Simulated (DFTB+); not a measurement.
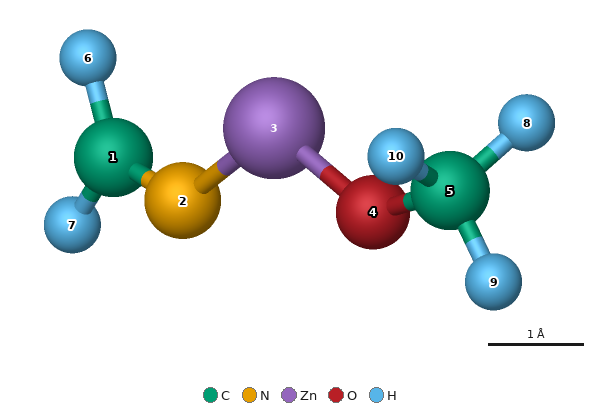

The structure (ball-and-stick view, seen at a tilt; atoms are numbered from 1 in the order of the input). Sticks mark near contacts. Bond lengths as drawn: C–H 1.09 to 1.10 Å, C–N 1.24 Å, C–O 1.39 Å, N–Zn 1.87 Å and O–Zn 1.76 Å.

# Excited-state calculation, with input and output: C₂H₅NOZn

System: C₂H₅NOZn, SMILES C=[N][Zn][O]C.
Method: DFTB2, R-SCC (DFTB+ 25.1).

The geometry comes from this level: GFN2-xTB.

The program's output
```
|  DFTB+ development version (commit: a23bfb2)

Reading input file 'dftb_in.hsd'
Parser version: 14

--------------------------------------------------------------------------------
Reading SK-files:
./slakos/cc.spl
./slakos/cn.spl
./slakos/czn.spl
./slakos/co.spl
./slakos/ch.spl
./slakos/nn.spl
./slakos/nzn.spl
./slakos/no.spl
./slakos/nh.spl
./slakos/znzn.spl
./slakos/zno.spl
./slakos/znh.spl
./slakos/oo.spl
./slakos/oh.spl
./slakos/hh.spl
Done.

Processed input in HSD format written to 'dftb_pin.hsd'

Starting initialization...
--------------------------------------------------------------------------------
OpenMP threads:              1
Chosen random seed:          601599197
Current stacksize:           unlimited
Mode:                        Static calculation
Self consistent charges:     Yes
SCC-tolerance:                 0.100000E-07
Max. scc iterations:                    100
Shell resolved Hubbard:      No
Spin polarisation:           No
Nr. of up electrons:            18.000000
Nr. of down electrons:          18.000000
Periodic boundaries:         No
Electronic solver:           Relatively robust
Casida solver:               Arpack
Mixer:                       Broyden mixer
Mixing parameter:                  0.200000
Nr. of chrg. vec. in memory:            100
Max. SCC-cycles:                        100
Electronic temperature:              0.100000E-07 H      0.272114E-06 eV
Initial charges:             Set automatically (system chrg:   0.000E+00)
Included shells:             C:  s, p
                             N:  s, p
                            Zn:  s, p, d
                             O:  s, p
                             H:  s
Extra options:
                             Mulliken analysis

--------------------------------------------------------------------------------

***  Geometry step: 0

 iSCC Total electronic   Diff electronic      SCC error
    1   -0.15587009E+02    0.00000000E+00    0.83918515E+00
    2   -0.15622092E+02   -0.15587009E+02    0.52064828E+00
    3   -0.15641842E+02   -0.35083649E-01    0.66069863E-01
    4   -0.15642271E+02   -0.19750011E-01    0.37515309E-01
    5   -0.15642344E+02   -0.42869895E-03    0.18684191E-01
    6   -0.15642371E+02   -0.72622981E-04    0.41166826E-02
    7   -0.15642372E+02   -0.27708038E-04    0.27512501E-02
    8   -0.15642372E+02   -0.53655620E-06    0.33715742E-03
    9   -0.15642373E+02   -0.74607804E-06    0.76786973E-04
   10   -0.15642373E+02   -0.10788742E-07    0.48251060E-05
   11   -0.15642373E+02   -0.59984195E-09    0.78970758E-06
   12   -0.15642373E+02   -0.25561775E-11    0.17663181E-06
   13   -0.15642373E+02   -0.51514348E-13    0.17962520E-08

Total Energy:                      -15.3185285487 H         -416.8384 eV
Extrapolated to 0K:                -15.3185285487 H         -416.8384 eV
Total Mermin free energy:          -15.3185285487 H         -416.8384 eV
Force related energy:              -15.3185285487 H         -416.8384 eV

--------------------------------------------------------------------------------
--------------------------------------------------------------------------------
--------------------------------------------------------------------------------
Missing                                +       0.01 (100.0%)       0.02 (100.0%)
Total                                  =       0.01 (100.0%)       0.02 (100.0%)
--------------------------------------------------------------------------------
```

File detailed.out
```
Fermi distribution function

Calculation with static geometry

********************************************************************************
 iSCC Total electronic   Diff electronic      SCC error
   13   -0.15642373E+02   -0.51514348E-13    0.17962520E-08
********************************************************************************

 Total charge:    -0.00000000

 Atomic gross charges (e)
 Atom           Charge
    1       0.02544495
    2      -0.29290181
    3       0.41451196
    4      -0.37262534
    5       0.06438264
    6       0.03661438
    7       0.04559117
    8       0.02200871
    9       0.03452303
   10       0.02245030

Nr. of electrons (up):     36.00000000
Atom populations (up)
 Atom       Population
    1       3.97455505
    2       5.29290181
    3      11.58548804
    4       6.37262534
    5       3.93561736
    6       0.96338562
    7       0.95440883
    8       0.97799129
    9       0.96547697
   10       0.97754970

l-shell populations (up)
 Atom Sh.   l       Population
    1   1   0       1.21946181
    1   2   1       2.75509324
    2   1   0       1.52523234
    2   2   1       3.76766947
    3   1   0       0.85272513
    3   2   1       0.83759522
    3   3   2       9.89516770
    4   1   0       1.73128608
    4   2   1       4.64133926
    5   1   0       1.20309182
    5   2   1       2.73252553
    6   1   0       0.96338562
    7   1   0       0.95440883
    8   1   0       0.97799129
    9   1   0       0.96547697
   10   1   0       0.97754970

Orbital populations (up)
 Atom Sh.   l   m       Population  Label
    1   1   0   0       1.21946181  s
    1   2   1  -1       0.90987420  p_y
    1   2   1   0       0.93538096  p_z
    1   2   1   1       0.90983807  p_x
    2   1   0   0       1.52523234  s
    2   2   1  -1       1.26086786  p_y
    2   2   1   0       1.23596668  p_z
    2   2   1   1       1.27083493  p_x
    3   1   0   0       0.85272513  s
    3   2   1  -1       0.31471969  p_y
    3   2   1   0       0.31526655  p_z
    3   2   1   1       0.20760897  p_x
    3   3   2  -2       1.98668452  d_xy
    3   3   2  -1       1.95389291  d_yz
    3   3   2   0       1.98293192  d_z2
    3   3   2   1       1.99229921  d_xz
    3   3   2   2       1.97935914  d_x2-y2
    4   1   0   0       1.73128608  s
    4   2   1  -1       1.40631189  p_y
    4   2   1   0       1.48607673  p_z
    4   2   1   1       1.74895064  p_x
    5   1   0   0       1.20309182  s
    5   2   1  -1       0.90926518  p_y
    5   2   1   0       0.86333197  p_z
    5   2   1   1       0.95992839  p_x
    6   1   0   0       0.96338562  s
    7   1   0   0       0.95440883  s
    8   1   0   0       0.97799129  s
    9   1   0   0       0.96547697  s
   10   1   0   0       0.97754970  s

Fermi level:                        -0.1261877360 H           -3.4337 eV
Band energy:                       -14.4120024349 H         -392.1705 eV
TS:                                  0.0000000000 H            0.0000 eV
Band free energy (E-TS):           -14.4120024349 H         -392.1705 eV
Extrapolated E(0K):                -14.4120024349 H         -392.1705 eV
Input / Output electrons (q):     36.0000000000     36.0000000000

Energy H0:                         -15.6670570966 H         -426.3223 eV
Energy SCC:                          0.0246845865 H            0.6717 eV
Total Electronic energy:           -15.6423725101 H         -425.6506 eV
Repulsive energy:                    0.3238439614 H            8.8122 eV
Total energy:                      -15.3185285487 H         -416.8384 eV
Extrapolated to 0:                 -15.3185285487 H         -416.8384 eV
Total Mermin free energy:          -15.3185285487 H         -416.8384 eV
Force related energy:              -15.3185285487 H         -416.8384 eV

Non-constrained calculation

SCC converged

Dipole moment:    0.52394453    0.39237772   -0.47184684 au
Dipole moment:    1.33173427    0.99732477   -1.19931514 Debye
```

File band.out
```
 KPT            1  SPIN            1  KWEIGHT    1.0000000000000000
     1    -22.8721  2.00000
     2    -19.9057  2.00000
     3    -14.7086  2.00000
     4    -13.2871  2.00000
     5    -11.0040  2.00000
     6    -10.9246  2.00000
     7    -10.5353  2.00000
     8    -10.4404  2.00000
     9    -10.3602  2.00000
    10     -9.9358  2.00000
    11     -9.5594  2.00000
    12     -9.5512  2.00000
    13     -9.4415  2.00000
    14     -8.2984  2.00000
    15     -8.1447  2.00000
    16     -6.0988  2.00000
    17     -5.7939  2.00000
    18     -5.2234  2.00000
    19     -1.6441  0.00000
    20     -1.3402  0.00000
    21      0.9799  0.00000
    22      6.6771  0.00000
    23      9.4564  0.00000
    24      9.8041  0.00000
    25     11.0906  0.00000
    26     11.5477  0.00000
    27     11.7222  0.00000
    28     13.1437  0.00000
    29     15.8165  0.00000
    30     33.8248  0.00000
```

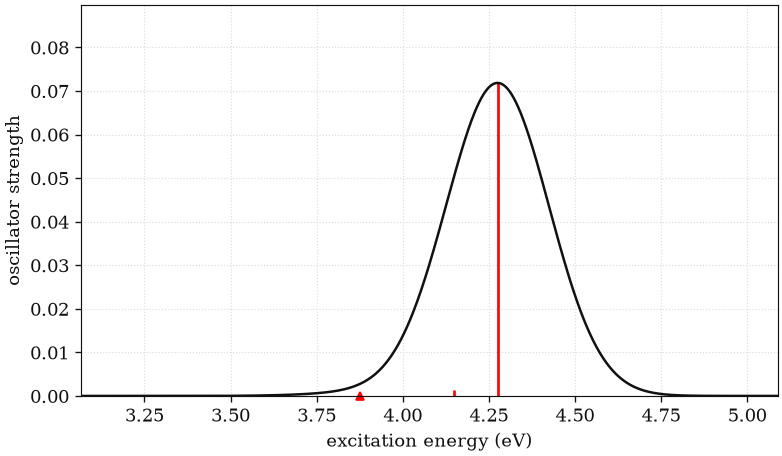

Computed excitations as sticks (degenerate states added up, dark ones marked on the axis), with a Gaussian envelope of 0.35 eV full width at half maximum, scaled to the tallest. Of the 3 states the lowest lies at 3.88 eV (f = 0.001); the strongest line is at 4.28 eV, or 290 nm (f = 0.072).

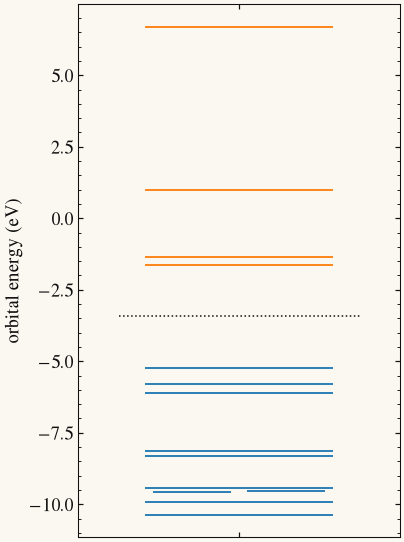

Orbital energies near the frontier; the dotted line parts filled from empty levels, and levels within 0.02 eV of each other stand side by side. Highest filled −5.22 eV, lowest empty −1.64 eV, 3.58 eV apart.

The run was set up as follows.

The input (dftb_in.hsd)
```
Geometry = GenFormat {
  <<< "geo.gen"
}

Hamiltonian = DFTB {
  SCC = Yes
  SlaterKosterFiles = Type2FileNames {
    Prefix = "slakos/"
    Separator = ""
    Suffix = ".spl"
    LowerCaseTypeName = Yes
  }
  MaxAngularMomentum = {
    C = "p"
    N = "p"
    Zn = "d"
    O = "p"
    H = "s"
  }
  SCCTolerance = 1e-08
}

ExcitedState = {
  Casida = {
    NrOfExcitations = 3
    Symmetry = Singlet
    Diagonaliser = Arpack {}
  }
}

Options = {
  WriteResultsTag = Yes
}

ParserOptions = {
  ParserVersion = 14
}
```

File geo.gen
```
10 C
C N Zn O H
   1  1      0.107730      2.337690      2.096200
   2  2     -0.161430      1.254690      1.552430
   3  3      0.332160      0.443180     -0.058270
   4  4     -0.272920     -1.100400     -0.634950
   5  1     -0.122500     -1.962200     -1.718110
   6  5      0.764180      3.127380      1.714630
   7  5     -0.350650      2.548080      3.065710
   8  5     -0.384080     -1.485880     -2.670270
   9  5     -0.808790     -2.801930     -1.555400
  10  5      0.896310     -2.360610     -1.791970
```

Launch command:
```bash
dftb+ > run.log
```

Results in brief

| quantity | value |
| --- | --- |
| outcome | converged |
| Mermin free energy | −15.318529 hartree |
| basis functions | 30 |
| HOMO | −5.22 eV |
| LUMO | −1.64 eV |
| dipole moment | 2.05 D |
| lowest excitation | 3.88 eV |
| hardware | 1 thread of Intel Xeon (Granite Rapids), 32 GiB of memory available, shared host |
| peak memory | 0.071 GiB |

Notes

Settings noted for this run: roots.

Time and hardware: the DFTB+ run behind this (10 atoms in its input) took 0.08 s on one thread of Intel Xeon 6975P-C (Granite Rapids). The machine was shared with other jobs, which can slow a run.
